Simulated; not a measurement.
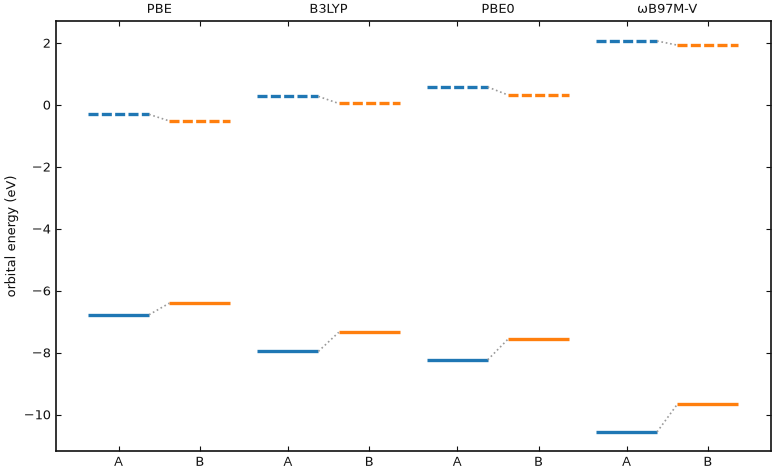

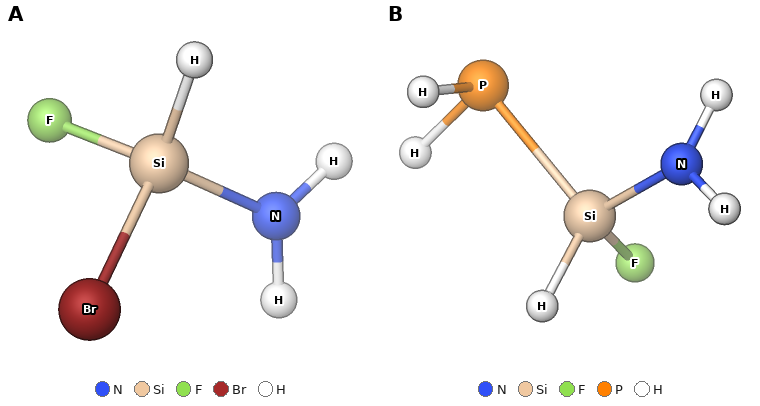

One change: A, SiNH₃BrF (SMILES N[Si@@H](F)Br), becomes B, SiPNH₅F (SMILES N[Si@H](F)P). Br on Si is replaced by PH₂. HOMO (solid) and LUMO (dashed) computed in def2-TZVPP at PBE0-D4/def2-TZVP geometries, both minima by their frequencies, gas phase. Empty levels above zero depend strongly on the basis.

What does the change do to HOMO and LUMO?

Answer. PBE: the HOMO rises by 0.37 eV, the LUMO falls by 0.21 eV, and the separation goes from 6.47 to 5.88 eV. B3LYP: the HOMO rises by 0.62 eV, the LUMO falls by 0.23 eV, and the separation goes from 8.23 to 7.39 eV. PBE0: the HOMO rises by 0.67 eV, the LUMO falls by 0.26 eV, and the separation goes from 8.81 to 7.88 eV. ωB97M-V: the HOMO rises by 0.90 eV, the LUMO falls by 0.13 eV, and the separation goes from 12.62 to 11.59 eV.

Do the functionals agree on the effect?

Answer. They agree on the direction for both levels; the HOMO shift lies between 0.37 and 0.90 eV and the LUMO shift between −0.26 and −0.13 eV, while the separations themselves differ by up to 6.2 eV between functionals.
